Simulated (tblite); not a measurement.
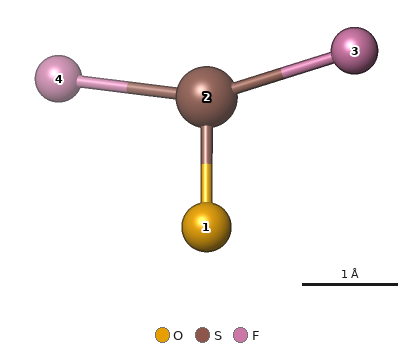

The structure as given in the input (ball-and-stick view, seen at a tilt; atoms are numbered from 1 in the order of the input). Bond lengths as drawn: F–S 1.73 Å and O–S 1.40 Å.

**Saddle-point search, with input and output: SOF₂**

SOF₂ (thionyl fluoride), SMILES O=S(F)F, computed with GFN2-xTB saddle search (eigenvector following) and harmonic vibrations, gas phase (tblite 0.8.0).

### The input
```
{"job": {"xc": "GFN2-xTB", "basis": "xTB", "kind": "saddle"}, "charge": 0, "multiplicity": 1}
O      1.166849    -0.339524    -0.166147
S     -0.167293     0.048737     0.021146
F     -0.021895     1.773750     0.102664
F     -0.977661    -1.482963     0.042338
```

The first line tells a small driver script what to run in tblite; the rest is the geometry in Å.

Launch command:
```bash
OMP_NUM_THREADS=1 python <driver script> task.json out
```

### Output
```
step      E/eV     max force
  0    -456.94194   0.0449
  1    -456.94246   0.0014
lowest wavenumbers (cm-1): -214.5 258.1 401.4 562.6 675.2 1317.6
```

### Trajectory as extended XYZ (Å, eV, eV/Å), 2 frames, from step=0 to step=1
```
4
Properties=species:S:1:pos:R:3:forces:R:3 step=0 energy=-456.94194
O     1.1668   -0.3395   -0.1661   -0.0420   0.0130   0.0090
S    -0.1673    0.0487    0.0211   -0.0280   0.0080  -0.0090
F    -0.0219    1.7738    0.1027    0.0380  -0.0010   0.0000
F    -0.9777   -1.4830    0.0423    0.0310  -0.0200   0.0000
4
Properties=species:S:1:pos:R:3:forces:R:3 step=1 energy=-456.94246
O     1.1596   -0.3373   -0.1656    0.0000   0.0000   0.0000
S    -0.1737    0.0505    0.0246    0.0010   0.0000  -0.0010
F    -0.0145    1.7737    0.1007   -0.0010  -0.0010   0.0000
F    -0.9715   -1.4869    0.0403    0.0000   0.0010   0.0000
```

### Key numbers

| quantity | value |
| --- | --- |
| outcome | converged |
| total energy | −456.9425 eV |
| point group | C2v |
| hardware | 1 CPU thread, shared host |
| peak memory | 0.19 GiB |

The tblite run behind this (4 atoms in its input) took 0.16 s (wall time) on one thread of Arm Neoverse V2. The machine was shared with other jobs.
